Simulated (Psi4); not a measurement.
# TPSSh/def2-SVP (core potential) run of CI4 (tetraiodomethane)

What is the energy change on altering one bond length of CI4 (tetraiodomethane) at TPSSh/def2-SVP (core potential)? 

The calculation is run with Psi4 1.11.

**1. The molecule**

The species is CI4 (5 atoms), meant as a singlet with charge 0. SMILES: `IC(I)(I)I`. The shape is that of a PBE0-D4/def2-TZVP optimisation.

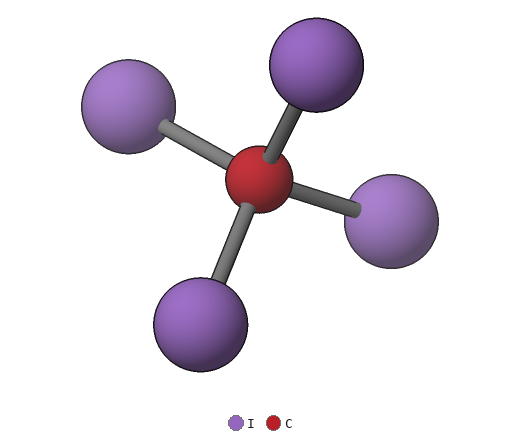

The structure, seen from a chosen angle (iodine purple, carbon red).

**2. Energy and gradient at TPSSh/def2-SVP (core potential)**

File input.in:

```
memory 2200 mb

molecule molecule1 {
  I     -1.89095445    -0.11300562     3.59095207
  C      0.00000000     0.00000000     0.00000000
  I      3.13938311    -2.57409044     0.04204641
  I     -2.59489633    -1.07812655    -2.93045499
  I      1.34648656     3.76520371    -0.70254348
  units au
  symmetry c1
  no_reorient
  no_com
}

set {
  puream               true
  e_convergence        1e-09
  d_convergence        1e-08
  scf_type             pk
  dft_radial_points    99
  dft_spherical_points 590
}

e_tot, wfn = gradient('tpssh/def2-SVP', return_wfn=True)
oeprop(wfn, 'QUADRUPOLE', 'WIBERG_LOWDIN_INDICES', 'MAYER_INDICES')
print_variables()
```

On the command line:

```
$ psi4 input.in input.out -n 1
```

input.out:

```text
[...]
    !!!  WARNING: ECP capability is in beta. Please check occupations closely.  !!!
[...]
  Running in c1 symmetry.
[...]
  Nuclear repulsion =  713.402436711718792
[...]
  Multiplicity = 1
[...]
  Nalpha       = 53
  Nbeta        = 53
[...]
    Number of basis functions: 118
[...]
   @RKS iter   1: -1228.15201664792767   -1.02892e+01   6.29552e-03 ADIIS/DIIS
[...]
   @RKS iter  11: -1228.47105787375290   -5.45697e-12   1.47429e-09 DIIS
[...]
    Orbital Energies [Eh]
    ---------------------
    Doubly Occupied:
       1A    -10.291956     2A     -6.781171     3A     -6.781170
       4A     -6.781169     5A     -6.781168     6A     -4.823823
       7A     -4.823822     8A     -4.823821     9A     -4.823821
      10A     -4.804893    11A     -4.804892    12A     -4.804892
      13A     -4.804891    14A     -4.804891    15A     -4.804890
      16A     -4.804890    17A     -4.804890    18A     -1.896413
      19A     -1.896126    20A     -1.896125    21A     -1.896124
      22A     -1.890765    23A     -1.890764    24A     -1.890764
      25A     -1.890763    26A     -1.890763    27A     -1.890607
      28A     -1.890607    29A     -1.890606    30A     -1.874882
      31A     -1.874882    32A     -1.874881    33A     -1.874873
      34A     -1.874873    35A     -1.874848    36A     -1.874847
[...]
  @RKS Final Energy: -1228.47105787375290
   => Energetics <=
    Nuclear Repulsion Energy =            713.4024367117187921
    One-Electron Energy =               -3546.6690971658676972
    Two-Electron Energy =                1689.7564847585390453
    DFT Exchange-Correlation Energy =     -84.9608821781427110
    Empirical Dispersion Energy =           0.0000000000000000
    VV10 Nonlocal Energy =                  0.0000000000000000
    Total Energy =                      -1228.4710578737528976
[...]
  -Total Gradient:
     Atom            X                  Y                   Z
    ------   -----------------  -----------------  -----------------
       1        0.005687831574     0.000337543336    -0.010807484737
       2        0.000006115513    -0.000000014027    -0.000002337793
       3       -0.009450201844     0.007752571596    -0.000125479087
       4        0.007810495062     0.003247103580     0.008822201067
       5       -0.004052613392    -0.011326673370     0.002113697615
[...]
 Multipole Moments:
 ------------------------------------------------------------------------------------
     Multipole            Electronic (a.u.)      Nuclear  (a.u.)        Total (a.u.)
 ------------------------------------------------------------------------------------
 L = 1.  Multiply by 2.5417464519 to convert [e a0] to [Debye]
 Dipole X            :         -0.0004778            0.0004722           -0.0000056
 Dipole Y            :          0.0004910           -0.0004725            0.0000185
 Dipole Z            :          0.0000093            0.0000002            0.0000095
 Magnitude           :                                                    0.0000215
 L = 2.  Multiply by 1.3450342976 to convert [e a0^2] to [Debye ang]
 Quadrupole XX       :       -630.7639413          549.4487016          -81.3152397
 Quadrupole XY       :         -0.0013532            0.0013812            0.0000280
[...]
```

It took 83 s on 1 thread of Intel Xeon Platinum 8375C at 2.90GHz (Ice Lake), shared host; peak memory 0.68 GiB.

**3. The distorted shape at the same level**

File ci4.inp:

```
memory 2.2 GB

molecule {
  I     -2.329676     1.029915     1.882450
  C     -1.329026     1.089715    -0.017800
  I      1.661290    -1.362150     0.022250
  I     -2.702186     0.519195    -1.568530
  I     -0.616496     3.082175    -0.389570
  symmetry c1
  no_reorient
  no_com
}

set {
  reference rks
  puream true
  e_convergence 1e-09
  d_convergence 1e-08
  scf_type pk
  dft_radial_points 99
  dft_spherical_points 590
}

E, wfn = gradient("tpssh/def2-SVP", return_wfn=True)
oeprop(wfn, "WIBERG_LOWDIN_INDICES", "MAYER_INDICES", "DIPOLE", title="TPSSH")
```

On the command line:

```
$ psi4 -n 1 ci4.inp ci4.out
```

ci4.out (excerpt; [...] marks lines left out):

```text
[...]
    !!!  WARNING: ECP capability is in beta. Please check occupations closely.  !!!
[...]
  Running in c1 symmetry.
[...]
  Nuclear repulsion =  612.179080083843246
[...]
  Multiplicity = 1
[...]
  Nalpha       = 53
  Nbeta        = 53
[...]
    Number of basis functions: 118
[...]
   @RKS iter   1: -1227.92049355331733   -1.06795e+01   6.83574e-03 DIIS/ADIIS
[...]
   @RKS iter  26: -1228.39186733785959   -1.70530e-11   6.60342e-09 DIIS
[...]
  @RKS Final Energy: -1228.39186733785959
   => Energetics <=
    Nuclear Repulsion Energy =            612.1790800838432460
    One-Electron Energy =               -3343.8905830992157462
    Two-Electron Energy =                1588.1424486430141769
    DFT Exchange-Correlation Energy =     -84.8228129655010292
    Empirical Dispersion Energy =           0.0000000000000000
    VV10 Nonlocal Energy =                  0.0000000000000000
    Total Energy =                      -1228.3918673378595940
[...]
  -Total Gradient:
     Atom            X                  Y                   Z
    ------   -----------------  -----------------  -----------------
       1       -0.010393577551     0.008609948715    -0.000340734376
       2        0.020561468347    -0.016838605271     0.000281246635
       3        0.010763290326    -0.008825799199     0.000144047768
       4       -0.010358377068     0.008661976638     0.000020599397
       5       -0.010570859189     0.008398021937    -0.000105014046
[...]
 Multipole Moments:
 ------------------------------------------------------------------------------------
     Multipole            Electronic (a.u.)      Nuclear  (a.u.)        Total (a.u.)
 ------------------------------------------------------------------------------------
 L = 1.  Multiply by 2.5417464519 to convert [e a0] to [Debye]
 Dipole X            :        201.6995537         -203.4306350           -1.7310813
 Dipole Y            :       -165.3804497          166.7998229            1.4193731
 Dipole Z            :          2.7014141           -2.7246071           -0.0231930
 Magnitude           :                                                    2.2387051
[...]
```

It took 1.9 min on 1 thread of Intel Xeon Platinum 8375C at 2.90GHz (Ice Lake), shared host; peak memory 0.69 GiB.

**4. Summary of results**

At TPSSh/def2-SVP (core potential):

| quantity | value |
| --- | --- |
| first shape: total energy | -1228.47106 Eh |
| first shape: dipole moment | 0.00 D |
| first shape: HOMO energy | -6.66 eV |
| first shape: LUMO energy | -3.73 eV |
| first shape: HOMO–LUMO gap | 2.93 eV |
| first shape: largest force on an atom | 0.629 eV/Å |
| distorted shape: total energy | -1228.39187 Eh |
| distorted shape: dipole moment | 5.69 D |
| distorted shape: HOMO energy | -6.10 eV |
| distorted shape: LUMO energy | -5.70 eV |
| distorted shape: HOMO–LUMO gap | 0.40 eV |
| distorted shape: largest force on an atom | 1.367 eV/Å |
| energy change with the C2–I3 bond stretched from 2.148 to 3.867 Å | 2.155 eV |

One bond (distorted shape) is far stretched, which a spin-restricted single reference describes badly; a broken-symmetry solution may lie lower. With the C2–I3 bond stretched from 2.148 to 3.867 Å the energy rises by 2.15 eV (208 kJ/mol). The first shape isn't relaxed at this level, so the change isn't measured from a minimum. A restricted reference can't describe the breaking bond well at this length. The largest force (first shape) is 0.63 eV/Å: the shape isn't a stationary point for this species at this level.
